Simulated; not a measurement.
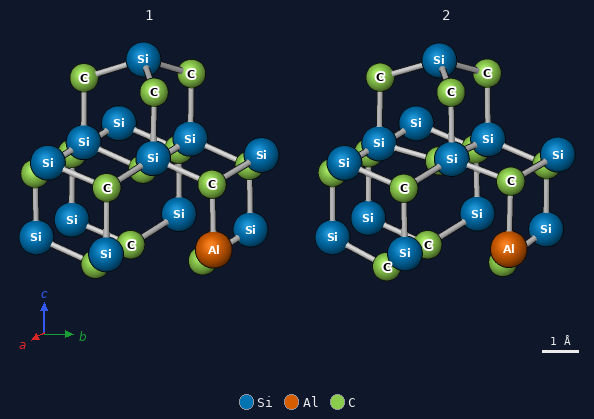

Two geometries of a defect cell of composition Si46AlC48 (cell charge +1), drawn at one scale. One is the start of a relaxation, the other its converged end. The picture is a ball-and-stick view of the atoms within 4.2 Å of the atom that moves most (axes of the cell of the calculation (origin shifted)), seen slightly off an axis.

Theory: DFT, PBEsol, PAW, plane waves. Set-up: plane-wave cutoff 420 eV; k-point mesh 1 × 1 × 1; mesh shifted by (0.25, 0.25, 0.25); no spin polarisation; atoms relaxed in a fixed cell; force threshold 0.03 eV/Å; at most 80 steps.

> Which one is relaxed?

Structure 2 is the relaxed one. The atom that moves furthest is a C atom (0.24 Å along +c). Largest moves by element: C 0.24 Å, Si 0.09 Å, Al 0.06 Å. The cell doesn't change. Among the contacts that change: Al–C 1.888 → 1.960 Å, C–Si 1.923 → 1.852 Å, C–Si 1.932 → 1.871 Å, C–Si 1.896 → 1.845 Å. Among the angles between lasting bonds that change: C–Si–C 110.9° → 101.1°, C–Si–C 110.1° → 101.0°, Si–C–Si 107.0° → 116.1°. The energy falls by 2.347 eV per cell of the calculation in 4 geometry steps. Largest force component: 2.3 eV/Å at the start, 0.016 eV/Å at the end.

Limits of the set-up: the cell is charged, on a uniform background, and energies carry no finite-size correction.

Timing: the PBEsol relaxation behind this (95 atoms in its input) took 59 s of wall time on 7 threads of Arm Neoverse V2. The host was shared with other jobs. The program was a development build.
